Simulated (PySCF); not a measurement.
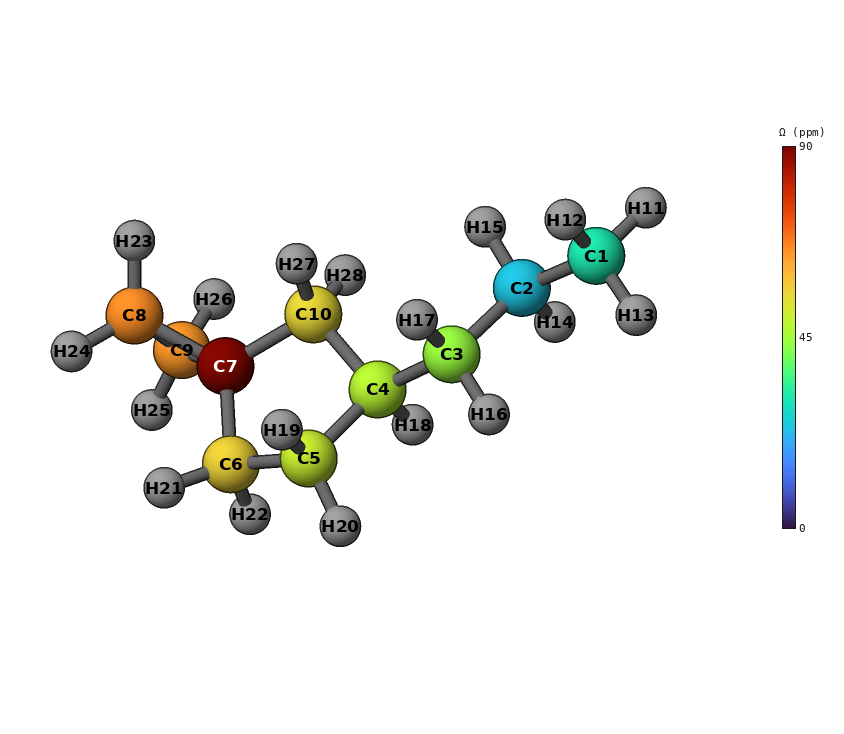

The C atoms are coloured by the span of their shielding tensor. The computed structure is the end point of a PBE0-D3(BJ)/def2-SVP optimisation. No frequency run is at hand to confirm it as a minimum. Properties computed with GIAO PBE0/pcSseg-1 NMR shielding, non-relativistic, IEF-PCM methanol (PySCF 2.14.0). Principal shieldings σ11 ≤ σ22 ≤ σ33, span Ω = σ33 − σ11, skew κ = 3(σiso − σ22)/Ω.

Which C atom has the most anisotropic shielding?

Answer. C7, with a span of 88 ppm.

Give the shielding tensors of the C atoms.

```csv
atom,σ11,σ22,σ33,σiso,Ω,κ
C1,156.4,161.1,187.4,168.3,31.0,0.70
C2,147.4,158.9,171.4,159.2,24.0,0.04
C3,124.5,138.2,168.5,143.7,44.0,0.38
C4,115.6,139.8,163.8,139.7,48.1,0.00
C5,118.9,151.0,169.1,146.3,50.2,−0.28
C6,115.7,148.4,171.8,145.3,56.0,−0.17
C7,128.3,149.1,216.7,164.7,88.4,0.53
C8,130.3,173.2,196.0,166.5,65.7,−0.31
C9,132.0,173.1,196.5,167.2,64.5,−0.28
C10,112.5,136.5,167.7,138.9,55.2,0.13
```

Shieldings and span in ppm.

The PBE0/pcSseg-1 NMR shielding run behind this (28 atoms in its input) needed 3.2 min of wall time on one thread (processor not recorded).
